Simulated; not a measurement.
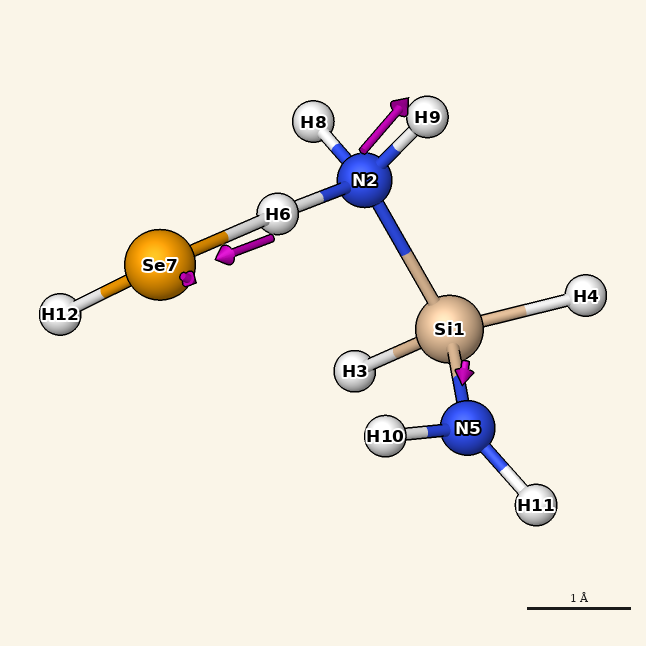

Arrows show the forces on the atoms, 1 Å of arrow for 1 eV/Å; forces under a tenth of the largest aren't drawn. Level of theory: PBE0-D4/def2-SVP.

> Along which bond is the force strongest?

N2–H6, now 1.249 Å: the forces push its atoms apart, so a first step downhill lengthens it.

List the force components in the frame of the picture (x right, y up, z towards the viewer), in eV/Å.

| atom | Fx | Fy | Fz |
| --- | --- | --- | --- |
| Si1 | −0.03 | −0.25 | 0.08 |
| N2 | 0.46 | 0.53 | −0.49 |
| H3 | 0.00 | 0.00 | 0.00 |
| H4 | 0.00 | 0.00 | 0.00 |
| N5 | −0.01 | 0.01 | −0.01 |
| H6 | −0.56 | −0.21 | 0.55 |
| Se7 | 0.14 | −0.07 | −0.13 |
| H8 | 0.00 | 0.00 | 0.00 |
| H9 | 0.00 | 0.00 | 0.00 |
| H10 | 0.01 | 0.00 | 0.00 |
| H11 | 0.00 | 0.00 | 0.00 |
| H12 | 0.00 | 0.00 | 0.00 |

Cost: the PBE0-D4/def2-SVP run behind this (12 atoms in its input) took 3 min on 8 threads of Intel Xeon at 2.5 GHz. The host was shared, so the time is rough. The program was a development build.
